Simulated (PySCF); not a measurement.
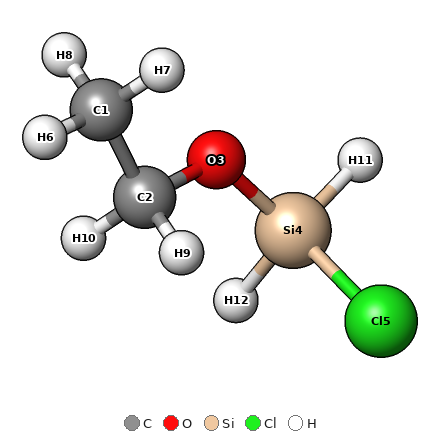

C₂H₇ClOSi, SMILES CCO[SiH2]Cl. Vertical core-electron binding energies by ΔSCF (SCAN, def2-TZVP on the ionised atom, pcseg-1 elsewhere, spin-free X2C; PySCF 2.14.0, at a PBE0-D3(BJ)/def2-SVP geometry (no frequency check)), gas phase, against the vacuum level. One atom of each kind was ionised; within a panel, areas follow the number of like atoms and 2j + 1 (2p levels are split by first-order spin-orbit coupling, an approximation), Gaussians of 0.8 eV full width. Only the regions named are shown. Lines closer than the width merge in the curve.

Q: Predict the Si 2p photoelectron lines.

A:
| level | atoms | binding energy (eV) |
| --- | --- | --- |
| Si 2p1/2 | Si4 | 109.1 |
| Si 2p3/2 | Si4 | 108.5 |

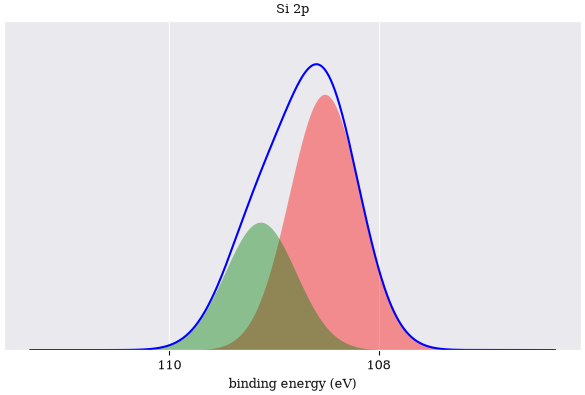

Caveats: one conformer of a flexible molecule.

Timing: the PySCF run behind this (12 atoms in its input) took 31 s of wall time on one thread of Arm Neoverse V2, with a peak memory of 0.5 GiB. The host was shared with other jobs, which can slow a run.
